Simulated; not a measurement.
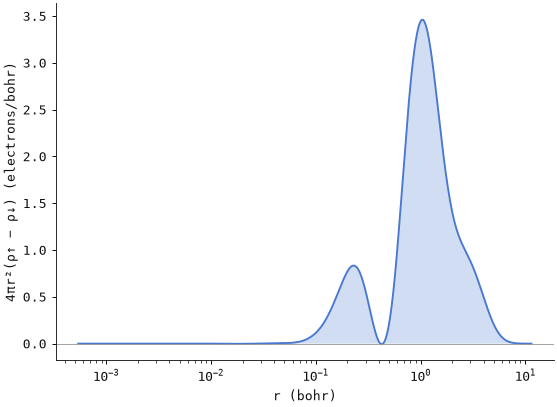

Np⁺ (Z = 93, 92 electrons) in the configuration [Rn] 5f4 6d1 7s1 (high spin). Method: scalar-relativistic Kohn-Sham, r2SCAN, spin-polarised, spherical densities, finite nucleus; computed with the in-house radial solver.

The plot shows the radial spin density.

Question: What does the plot show?

Answer: The curve integrates to 6 unpaired electrons, held by 5f (+4), 6d (+1) and 7s (+1). Its largest value, 3.46 electrons/bohr, lies near r = 1.0 bohr. Regions of the opposite sign are negligible.

Cost: the run behind this needed 0.42 s on one thread (processor not recorded).
